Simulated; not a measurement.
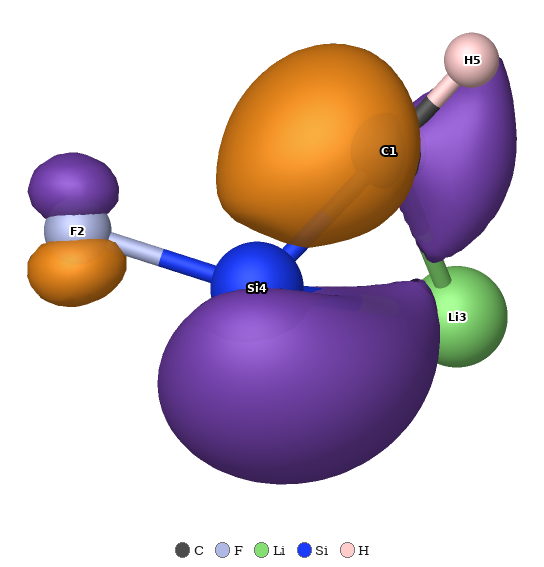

The picture shows: CHFLiSi (doublet). The HOMO (β) at ±0.15 Å⁻³ᐟ² (orange and purple are the two phases), seen at a tilt.

Geometry: B3LYP/6-31G*.

Level of theory: isolated molecule in a Gaussian basis; Kohn-Sham density functional theory, functional PBE0.

Input

```
crystal:
  periodic: [false, false, false]
  atoms:
    - {symbol: C, position_ang: [-1.748623, -0.604539, 0.844876]}
    - {symbol: F, position_ang: [-2.225901, 1.583736, -0.891174]}
    - {symbol: Li, position_ang: [-3.382930, -1.814366, 0.463004]}
    - {symbol: Si, position_ang: [-2.799017, 0.715459, 0.381944]}
    - {symbol: H, position_ang: [-0.982184, -1.023734, 1.495691]}
basis:
  gaussian:
    orbitals: def2-TZVPD
magnetization:
  spin_polarized: true
  initial_magnetization: 1
hamiltonian:
  xc: pbe0
output: {forces: true, orbitals: {seedname: orbitals}}
```

Command:

```sh
dft run input.yaml --threads 1 --pin off --max-ram 2610MiB --events-out events.jsonl --progress --plain --runs-dir runs
```

**What is the character of this orbital?**

Its weight (Hirshfeld) is mainly on Si4 (about 50 %), C1 (about 30 %) and Li3 (about 10 %). Its energy is −5.95 eV.

Timing: the run behind this (5 atoms in its input) took 9.9 s (wall time) on one thread of Arm Neoverse V1. The host was shared, and the program was a development build.
